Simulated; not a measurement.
# Amorphous As2Se3: valence band and core levels, part 3 of 7

How wide do site differences make the core lines of amorphous As2Se3?

DFT, PBE, plane-wave PAW, scalar-relativistic; PAW set soft_1.

So far. Step 3 (Dynamics at 1600 K): Beyond half the shortest lattice vector, 5.0 Å, g(r) counts periodic images.

## 4. Dynamics at 880 K

A short run with the thermostat set to 880 K, starting from rest and too brief to equilibrate, lets it settle further; the cutoff and mesh are cut down, since only a plausible structure is wanted.

Input file input.yaml:

```yaml
crystal:
  lattice:
    - [9.9238207262, 0.0, 0.0]
    - [0.0, 9.9238207262, 0.0]
    - [0.0, 0.0, 9.9238207262]
  atoms:
    - { symbol: As, position: [0.4110608212, 1.109169583, 0.7023373586] }
    - { symbol: As, position: [0.3086514335, 0.3531856486, 0.8730166394] }
    - { symbol: As, position: [-0.2190557616, 0.8646634993, 0.727222367] }
    - { symbol: As, position: [0.6276687319, 0.3860483414, 0.2895261451] }
    - { symbol: As, position: [0.2627348078, 0.5236347257, 0.5644980189] }
    - { symbol: As, position: [0.4361468908, 0.976223911, 0.2298673896] }
    - { symbol: As, position: [0.0427719135, 0.6688186403, 0.1290791902] }
    - { symbol: As, position: [0.8486976325, 0.6778382117, 0.5714899465] }
    - { symbol: As, position: [0.6181806877, 0.3695627456, -0.0036747737] }
    - { symbol: As, position: [0.1730903595, 0.0106295952, 0.8710462358] }
    - { symbol: As, position: [0.6264587911, 0.2619988976, 0.6716868067] }
    - { symbol: As, position: [0.3810014727, 0.6280041584, 0.7812479863] }
    - { symbol: As, position: [0.3059618234, 0.389642983, 0.275498894] }
    - { symbol: As, position: [0.8031591758, 0.7005521785, 0.2018925876] }
    - { symbol: Se, position: [0.7226320154, 0.6575725588, 0.9742526317] }
    - { symbol: Se, position: [-0.0380865636, 0.9829433407, 0.4782771243] }
    - { symbol: Se, position: [0.5883334218, 0.4962873759, 0.6197476968] }
    - { symbol: Se, position: [-0.1478443257, 0.4425208498, -0.0204875962] }
    - { symbol: Se, position: [0.3139210629, 0.5643403447, 0.9996815288] }
    - { symbol: Se, position: [0.5516202922, 0.6730349221, 0.2982352556] }
    - { symbol: Se, position: [0.4737608538, 1.0944640619, 0.4540723319] }
    - { symbol: Se, position: [0.3539539384, 0.8745519832, -0.004236405] }
    - { symbol: Se, position: [0.5363237246, 0.8877877196, 0.7662570302] }
    - { symbol: Se, position: [0.096509364, 0.411378383, 0.7735241428] }
    - { symbol: Se, position: [0.1214354911, 0.0381944961, 0.3279343799] }
    - { symbol: Se, position: [0.3067788409, 0.2673911963, 0.5184768292] }
    - { symbol: Se, position: [0.0769820206, 0.7465227963, 0.5815757924] }
    - { symbol: Se, position: [0.727241564, 0.8757890763, 0.4342761452] }
    - { symbol: Se, position: [0.6443549574, 0.0999639937, 0.0244526306] }
    - { symbol: Se, position: [-0.0113632076, -0.0941145508, 0.9547442172] }
    - { symbol: Se, position: [0.8321968585, 0.2204540916, 0.8588663082] }
    - { symbol: Se, position: [1.0626647473, 0.2787864412, 0.326808249] }
    - { symbol: Se, position: [0.2065859392, 0.6856583193, 0.3421591096] }
    - { symbol: Se, position: [0.8479816572, 0.4651915326, 0.3340264148] }
    - { symbol: Se, position: [0.3096234977, 0.173124708, 0.1479035498] }
kpoints:
  mp_grid: { grid: [1, 1, 1] }
scf:
  occupations: { method: fermi_dirac, width: 0.1 }
  n_extra_bands: 23
hamiltonian:
  xc: pbe
  pseudopotentials: { kind: paw, paw: { folder: soft_1 } }
output:
  forces: true
basis:
  ecutwfc: 320
md:
  timestep: 2.5
  n_steps: 396
  ensemble: nvt_langevin
  temperature: 880
  seed: 1
```

The run is started by

```bash
$ dft run input.yaml --threads 8 --pin off --max-ram 23552MiB --backend cpu --events-out ev --progress --plain --runs-dir out
```

Numbers of over 12 decimals in the logs are rounded to 6 here.

Output:

```text
[...]
Crystal: 35 atoms, lattice volume = 977.320 Å³
Basis set: ecut = 320 eV, 12797 PW (Γ), exchange–correlation on 120×120×120 points (8 copies of the dense FFT grid, shifted against one another)
Bands: 296, of which v1, the nominal top of the filled ones, is band 273 counted from 1 (272 counted from 0)
Symmetry: 1 space group operations
k-points: 1
[...]
SCF iter   1: F=—  HF=-182833.378592 eV  |F-HF|=—  |Δ(HF+E_count)|=         —  Δρ=3.58e-2  dr2=6.37e1  ethr=3.10e-3  ⟨swp⟩=5.0  Hψ=1044  notcnv=0
[...]
SCF iter  12: F=-182824.926116 eV  HF=-182824.926116 eV  |F-HF|=9.46e-9  |Δ(HF+E_count)|=   5.27e-9  Δρ=8.09e-7  dr2=1.41e-8  ethr=6.41e-12  ⟨swp⟩=4.0  Hψ=1117  notcnv=0
SCF 1 converged in 12 iterations: F = -182824.926116 eV  dr2 = 1.41e-8
[...]
md step     0: t =     0.00 fs  T =     0.0 K  F+E_penalty+E_count = -182824.92611593 eV  E_kin = 0.000000 eV  (12 SCF iters)
[...]
SCF iter   6: F=-182824.939933 eV  HF=-182824.939933 eV  |F-HF|=2.06e-8  |Δ(HF+E_count)|=   2.14e-8  Δρ=9.68e-7  dr2=2.59e-8  ethr=6.41e-12  ⟨swp⟩=4.0  Hψ=1118  notcnv=0
SCF 2 converged in 6 iterations: F = -182824.939933 eV  dr2 = 2.59e-8
md step     1: t =     2.50 fs  T =    45.9 K  F+E_penalty+E_count = -182824.93993332 eV  E_kin = 0.207470 eV  (6 SCF iters)
[...]
SCF iter   7: F=-182824.980820 eV  HF=-182824.980820 eV  |F-HF|=1.38e-8  |Δ(HF+E_count)|=   1.24e-8  Δρ=8.15e-7  dr2=1.72e-8  ethr=6.41e-12  ⟨swp⟩=4.0  Hψ=1104  notcnv=0
SCF 3 converged in 7 iterations: F = -182824.980820 eV  dr2 = 1.72e-8
md step     2: t =     5.00 fs  T =   103.3 K  F+E_penalty+E_count = -182824.98081991 eV  E_kin = 0.467544 eV  (7 SCF iters)
[... from here on, the SCF cycles and remarks between the steps are left out ...]
md step     3: t =     7.50 fs  T =   155.7 K  F+E_penalty+E_count = -182825.04065548 eV  E_kin = 0.704599 eV  (7 SCF iters)
md step     4: t =    10.00 fs  T =   206.0 K  F+E_penalty+E_count = -182825.11958421 eV  E_kin = 0.932123 eV  (8 SCF iters)
md step     5: t =    12.50 fs  T =   233.6 K  F+E_penalty+E_count = -182825.22491854 eV  E_kin = 1.056669 eV  (6 SCF iters)
md step     6: t =    15.00 fs  T =   302.0 K  F+E_penalty+E_count = -182825.34506804 eV  E_kin = 1.366370 eV  (6 SCF iters)
md step     7: t =    17.50 fs  T =   356.7 K  F+E_penalty+E_count = -182825.47393696 eV  E_kin = 1.613916 eV  (6 SCF iters)
md step     8: t =    20.00 fs  T =   368.8 K  F+E_penalty+E_count = -182825.60753032 eV  E_kin = 1.668414 eV  (6 SCF iters)
md step     9: t =    22.50 fs  T =   395.3 K  F+E_penalty+E_count = -182825.73918211 eV  E_kin = 1.788514 eV  (6 SCF iters)
md step    10: t =    25.00 fs  T =   404.1 K  F+E_penalty+E_count = -182825.88042115 eV  E_kin = 1.828278 eV  (8 SCF iters)
md step    11: t =    27.50 fs  T =   466.3 K  F+E_penalty+E_count = -182826.04084232 eV  E_kin = 2.109786 eV  (7 SCF iters)
md step    12: t =    30.00 fs  T =   532.2 K  F+E_penalty+E_count = -182826.21695401 eV  E_kin = 2.407608 eV  (7 SCF iters)
md step    13: t =    32.50 fs  T =   544.6 K  F+E_penalty+E_count = -182826.39534136 eV  E_kin = 2.463737 eV  (7 SCF iters)
md step    14: t =    35.00 fs  T =   570.4 K  F+E_penalty+E_count = -182826.57262768 eV  E_kin = 2.580747 eV  (6 SCF iters)
md step    15: t =    37.50 fs  T =   598.4 K  F+E_penalty+E_count = -182826.75771797 eV  E_kin = 2.707318 eV  (6 SCF iters)
md step    16: t =    40.00 fs  T =   643.4 K  F+E_penalty+E_count = -182826.94734634 eV  E_kin = 2.910907 eV  (6 SCF iters)
md step    17: t =    42.50 fs  T =   684.7 K  F+E_penalty+E_count = -182827.13391236 eV  E_kin = 3.097510 eV  (6 SCF iters)
md step    18: t =    45.00 fs  T =   734.7 K  F+E_penalty+E_count = -182827.31538321 eV  E_kin = 3.324000 eV  (6 SCF iters)
md step    19: t =    47.50 fs  T =   859.3 K  F+E_penalty+E_count = -182827.49487547 eV  E_kin = 3.887589 eV  (6 SCF iters)
md step    20: t =    50.00 fs  T =   879.3 K  F+E_penalty+E_count = -182827.67268531 eV  E_kin = 3.978119 eV  (8 SCF iters)
md step    21: t =    52.50 fs  T =   905.0 K  F+E_penalty+E_count = -182827.84485225 eV  E_kin = 4.094166 eV  (6 SCF iters)
md step    22: t =    55.00 fs  T =   889.9 K  F+E_penalty+E_count = -182828.00126054 eV  E_kin = 4.026119 eV  (6 SCF iters)
md step    23: t =    57.50 fs  T =   943.1 K  F+E_penalty+E_count = -182828.13365277 eV  E_kin = 4.266589 eV  (6 SCF iters)
md step    24: t =    60.00 fs  T =   919.2 K  F+E_penalty+E_count = -182828.24632716 eV  E_kin = 4.158437 eV  (6 SCF iters)
md step    25: t =    62.50 fs  T =   924.6 K  F+E_penalty+E_count = -182828.35050810 eV  E_kin = 4.182786 eV  (6 SCF iters)
md step    26: t =    65.00 fs  T =   954.6 K  F+E_penalty+E_count = -182828.45258660 eV  E_kin = 4.318541 eV  (5 SCF iters)
md step    27: t =    67.50 fs  T =   949.1 K  F+E_penalty+E_count = -182828.54516880 eV  E_kin = 4.293664 eV  (6 SCF iters)
md step    28: t =    70.00 fs  T =   927.1 K  F+E_penalty+E_count = -182828.61383801 eV  E_kin = 4.194163 eV  (6 SCF iters)
md step    29: t =    72.50 fs  T =   938.2 K  F+E_penalty+E_count = -182828.66417870 eV  E_kin = 4.244398 eV  (6 SCF iters)
md step    30: t =    75.00 fs  T =  1047.1 K  F+E_penalty+E_count = -182828.71375309 eV  E_kin = 4.737254 eV  (8 SCF iters)
md step    31: t =    77.50 fs  T =  1010.0 K  F+E_penalty+E_count = -182828.75828370 eV  E_kin = 4.569190 eV  (6 SCF iters)
md step    32: t =    80.00 fs  T =  1040.9 K  F+E_penalty+E_count = -182828.79603186 eV  E_kin = 4.709221 eV  (6 SCF iters)
md step    33: t =    82.50 fs  T =  1055.0 K  F+E_penalty+E_count = -182828.83057017 eV  E_kin = 4.772885 eV  (6 SCF iters)
md step    34: t =    85.00 fs  T =  1008.7 K  F+E_penalty+E_count = -182828.86085137 eV  E_kin = 4.563367 eV  (6 SCF iters)
md step    35: t =    87.50 fs  T =  1006.1 K  F+E_penalty+E_count = -182828.87575434 eV  E_kin = 4.551485 eV  (6 SCF iters)
md step    36: t =    90.00 fs  T =  1022.4 K  F+E_penalty+E_count = -182828.87464824 eV  E_kin = 4.625321 eV  (5 SCF iters)
md step    37: t =    92.50 fs  T =  1057.1 K  F+E_penalty+E_count = -182828.86584641 eV  E_kin = 4.782305 eV  (6 SCF iters)
md step    38: t =    95.00 fs  T =   996.3 K  F+E_penalty+E_count = -182828.85872595 eV  E_kin = 4.507586 eV  (6 SCF iters)
md step    39: t =    97.50 fs  T =   902.2 K  F+E_penalty+E_count = -182828.84034106 eV  E_kin = 4.081765 eV  (6 SCF iters)
[...]
md step    75: t =   187.50 fs  T =   853.6 K  F+E_penalty+E_count = -182828.30800877 eV  E_kin = 3.861811 eV  (6 SCF iters)
md step    76: t =   190.00 fs  T =   836.4 K  F+E_penalty+E_count = -182828.32421597 eV  E_kin = 3.783815 eV  (6 SCF iters)
md step    77: t =   192.50 fs  T =   743.1 K  F+E_penalty+E_count = -182828.35529720 eV  E_kin = 3.361786 eV  (6 SCF iters)
md step    78: t =   195.00 fs  T =   694.9 K  F+E_penalty+E_count = -182828.40379588 eV  E_kin = 3.143857 eV  (6 SCF iters)
md step    79: t =   197.50 fs  T =   712.6 K  F+E_penalty+E_count = -182828.46788022 eV  E_kin = 3.223668 eV  (6 SCF iters)
md step    80: t =   200.00 fs  T =   774.8 K  F+E_penalty+E_count = -182828.54189828 eV  E_kin = 3.505465 eV  (8 SCF iters)
md step    81: t =   202.50 fs  T =   822.3 K  F+E_penalty+E_count = -182828.60921633 eV  E_kin = 3.720282 eV  (6 SCF iters)
md step    82: t =   205.00 fs  T =   809.6 K  F+E_penalty+E_count = -182828.66681384 eV  E_kin = 3.662607 eV  (6 SCF iters)
md step    83: t =   207.50 fs  T =   793.3 K  F+E_penalty+E_count = -182828.72762312 eV  E_kin = 3.588915 eV  (6 SCF iters)
md step    84: t =   210.00 fs  T =   782.6 K  F+E_penalty+E_count = -182828.80121314 eV  E_kin = 3.540767 eV  (6 SCF iters)
md step    85: t =   212.50 fs  T =   806.0 K  F+E_penalty+E_count = -182828.89116233 eV  E_kin = 3.646417 eV  (6 SCF iters)
SCF iter   1: F=—  HF=-182828.995154 eV  |F-HF|=—  |Δ(HF+E_count)|=         —  Δρ=1.46e-4  dr2=2.75e-4  ethr=4.18e-7  ⟨swp⟩=4.0  Hψ=1008  notcnv=0
[...]
SCF iter   6: F=-182828.995110 eV  HF=-182828.995110 eV  |F-HF|=5.18e-9  |Δ(HF+E_count)|=   4.37e-9  Δρ=9.53e-7  dr2=1.14e-8  ethr=6.41e-12  ⟨swp⟩=5.0  Hψ=1120  notcnv=0
SCF 87 converged in 6 iterations: F = -182828.995110 eV  dr2 = 1.14e-8
md step    86: t =   215.00 fs  T =   832.6 K  F+E_penalty+E_count = -182828.99510989 eV  E_kin = 3.766881 eV  (6 SCF iters)
SCF iter   1:
```

It took 16 min on 8 threads of Arm Neoverse V1, shared host; peak memory 1 GiB.

The trajectory, sampled:

```
time (fs)  T (K)  potential (meV/atom)
      0.0      0                   0.0
     65.0    955                -100.8
    132.5    867                -111.3
    197.5    713                -101.2
    265.0    970                -134.9
    330.0    856                -141.1
    395.0    684                -140.3
    462.5    807                -139.7
    527.5    832                -141.6
    595.0    740                -159.6
    660.0   1049                -180.3
    725.0    828                -179.2
    792.5    757                -157.8
    857.5    833                -136.7
    925.0    614                -170.9
    990.0    820                -172.8
```

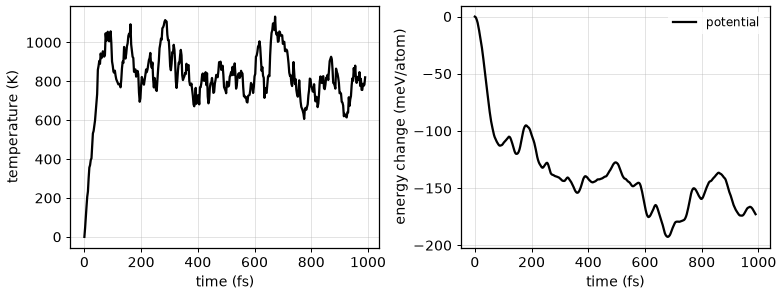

Temperature and energies against time.

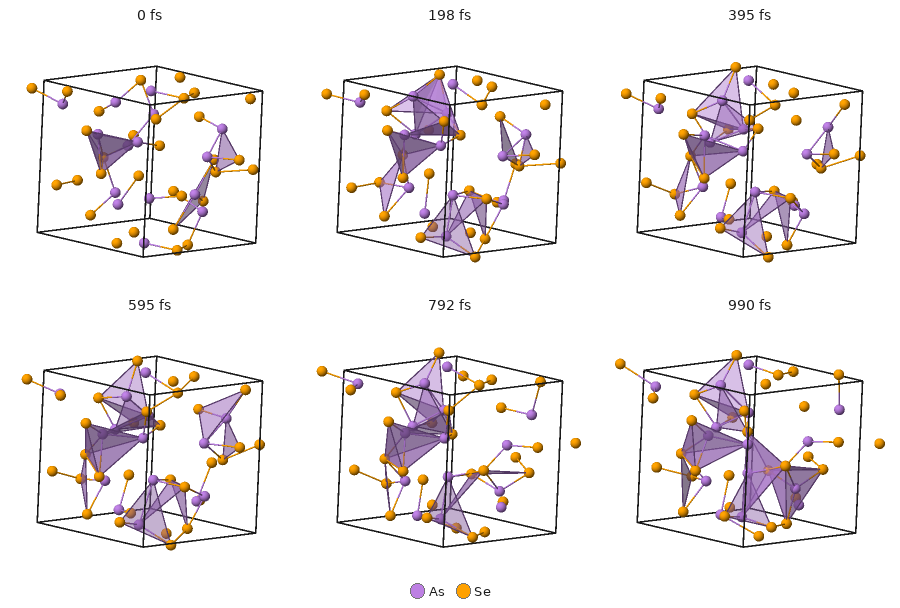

6 frames of the run. Bonds to atoms that aren't drawn are left out.

Mean square displacement at the end: As 1.2 Å², Se 1.5 Å².

Positions (Å) and forces (eV/Å) at 990.0 fs:

```xyz
35
Lattice="9.924 0.000 0.000 0.000 9.924 0.000 0.000 0.000 9.924" Properties=species:S:1:pos:R:3:forces:R:3 pbc="T T T"
As    5.098   11.008    6.381   -0.262   -0.021   -0.088
As    2.947    4.035    9.044    0.269   -0.104   -1.436
As   -1.689    9.600    7.800    0.578   -1.115    0.566
As    5.489    4.360    3.695   -0.029   -0.286    0.242
As    1.633    5.088    6.003   -0.596   -0.021    0.363
As    4.715    9.753    0.996    0.265    0.255   -0.085
As    0.647    6.758   -0.013    0.784    0.775    1.298
As    8.290    6.895    5.986   -0.318    0.183   -0.031
As    5.726    3.778    0.937   -1.128    0.155    0.073
As    0.855    0.280    8.968   -0.411   -0.181    0.129
As    7.454    2.350    6.081    0.358    0.739   -0.890
As    3.671    5.906    7.209   -1.018    0.440    0.985
As    3.427    2.668    3.007   -1.342   -0.217    1.080
As    7.499    6.715    2.809   -0.031    0.544    0.387
Se    6.969    6.574   10.365    0.060   -0.367   -1.231
Se   -0.094   11.774    5.644   -0.572   -0.331    0.297
Se    5.160    4.483    6.336    1.510   -1.366   -0.267
Se   -1.969    4.308    0.586    0.823    0.572   -0.367
Se    2.881    5.389   10.873   -0.595    0.678    0.509
Se    4.941    6.690    3.566    0.054   -0.190   -0.260
Se    5.392    9.731    4.266   -0.882   -0.378   -0.420
Se    2.520    8.425   -1.269   -0.871    0.044    1.023
Se    5.551    9.044    7.630   -0.077   -0.334    0.421
Se    0.573    4.029    8.056    0.398    0.077   -0.192
Se   -0.579    2.057    3.306    0.482   -0.454    0.133
Se    2.744    1.006    4.841    0.717    0.445   -0.736
Se    0.719    7.344    6.287   -0.207   -0.227   -0.422
Se    7.657    8.930    3.873    0.713    0.578    0.098
Se    6.458    1.556    1.301    0.192   -0.888    0.134
Se   -1.119   -1.058   10.252    1.111    0.917   -1.219
Se    7.558    1.832    8.326   -0.020    1.023    1.136
Se   10.964    3.658    2.833    0.674    0.395   -0.685
Se    0.594    7.379    2.481   -0.562   -0.460   -0.895
Se    8.247    5.033    4.556    0.177   -0.713    0.746
Se    2.847    1.310    1.035   -0.241   -0.168   -0.394
```

The pair distribution g(r) has structure finer than the step of the table below, so its rows give means over 0.25 Å, whole bins alone (the curve runs from 0.0375 to 5.96 Å). Peaks (Å: height): Se–Se 2.438: 2.08, 3.188: 1.21, 3.562: 2.36, 3.787: 3.20, 5.062: 1.28, 5.512: 2.09, 5.887: 1.54; Se–As 2.438: 3.71, 2.662: 2.36, 3.637: 1.87, 4.012: 1.42, 4.162: 1.48, 5.588: 1.68, 5.812: 1.55; As–As 2.812: 2.17, 3.263: 3.11, 3.562: 1.25, 3.712: 2.50, 4.088: 1.90, 4.237: 1.92, 5.287: 2.13.

From the last frames. Pair distribution g(r) against r; means over each step:

```
r (Å)  Se–Se  Se–As  As–As
 2.00      0      0      0
 2.25  0.279   1.55      0
 2.50  0.693   2.86  0.560
 2.75      0   1.27   1.72
 3.00  0.808  0.624  0.424
 3.25  0.967  0.992   1.58
 3.50   1.78   1.22  0.650
 3.75   2.18   1.12   1.10
 4.00  0.790   1.09  0.849
 4.25  0.811  0.857   1.47
 4.50  0.706  0.926  0.812
 4.75  0.837  0.559  0.816
 5.00  0.925  0.886  0.670
 5.25   1.00  0.877   1.33
 5.50   1.39   1.05  0.975
 5.75   1.12   1.23  0.838
```

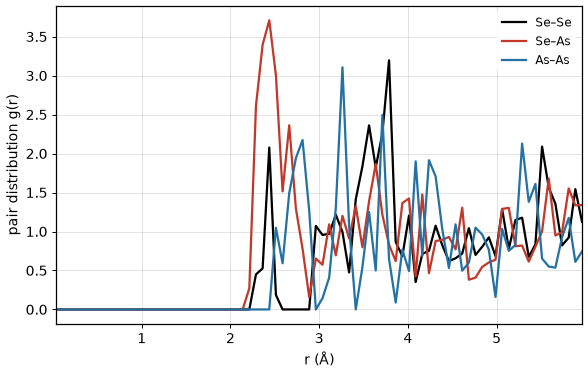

Pair distribution g(r), plotted against r.

Beyond half the shortest lattice vector, 5.0 Å, g(r) counts periodic images.

Numbers from this step:

| Item | Value |
| --- | --- |
| free energy | -182830.9740 eV |
| energy at zero smearing | -182830.8068 eV |
| smearing term TS | 0.3345 eV |
| Fermi energy | 6.358 eV |
| gap by band count | 0.2621 eV |

(Continued in part 4 of 7.)

[Logs are printed without paths, hosts, clocks, repeated set-up lines and the standing remarks that a program may print on its own settings, such as how far it seeks lower states.]

[Hosts, paths, dates, database ids (printed as entryN), source tags and the programs' standing remarks are cut or masked in the printed files.]

[Maps of the electrostatic potential energy from the program leave out the sawtooth potential of an applied field or a dipole correction, so their vacuum need not be flat; work functions include it.]
